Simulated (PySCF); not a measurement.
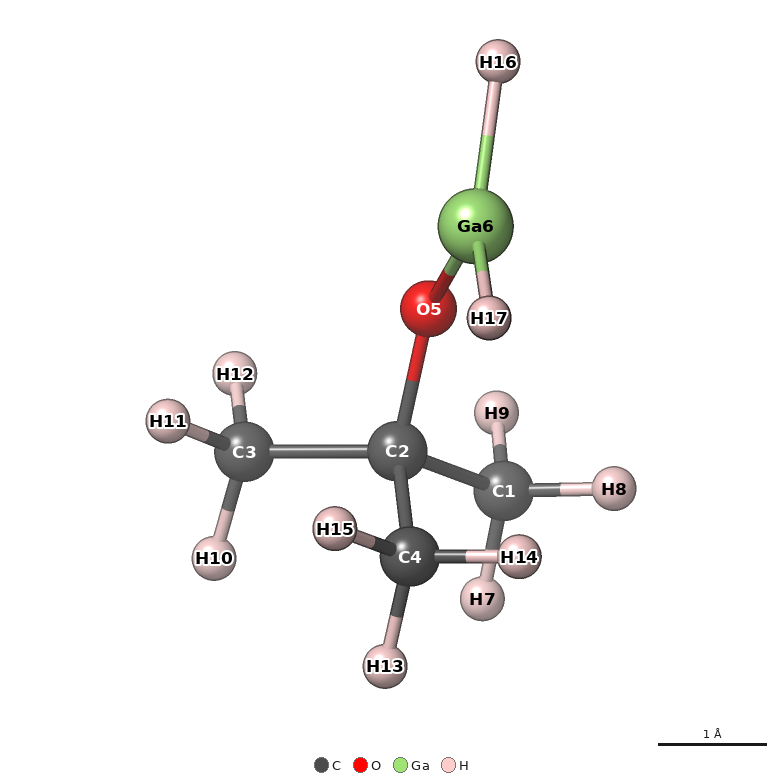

Orthographic view. Depth is shown by fading: the farther an atom, the more it takes the colour of the background. The geometry was computed by an optimisation with PBE0-D3(BJ)/def2-SVP. No frequency run is at hand to confirm it as a minimum.

Write the connection table.

C1: C2, H7, H8, H9
C2: C1, C3, C4, O5
C3: C2, H10, H11, H12
C4: C2, H13, H14, H15
O5: C2, Ga6
Ga6: O5, H16, H17
(terminal hydrogens appear only as neighbours)

Run time: the PBE0-D3(BJ)/def2-SVP geometry optimisation behind this (17 atoms in its input) took 82 s (wall time) on one thread (processor not recorded).
